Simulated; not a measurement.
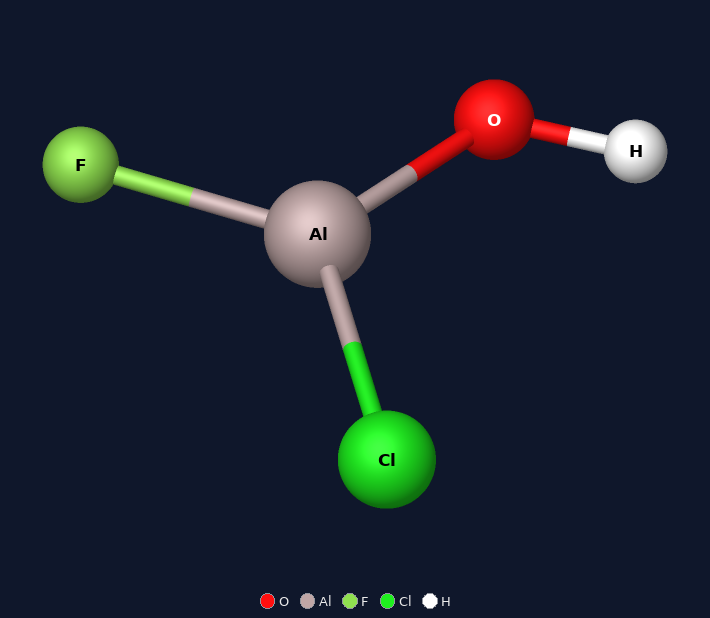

Harmonic vibrations computed with RKS PBE0-D4/def2-TZVP at a stationary point of the same level.

**How many imaginary frequencies does it have?**

A minimum: no imaginary frequency, and the lowest mode lies at 182 cm⁻¹.

**List the wavenumbers.**

9 modes: 182, 228, 263, 353, 498, 639, 826, 966, 3966 cm⁻¹.

Cost: the PBE0-D4/def2-TZVP vibrational analysis behind this (5 atoms in its input) took 35 s on 2 threads of AMD EPYC 7R13. The host was shared, and the program was a development build.
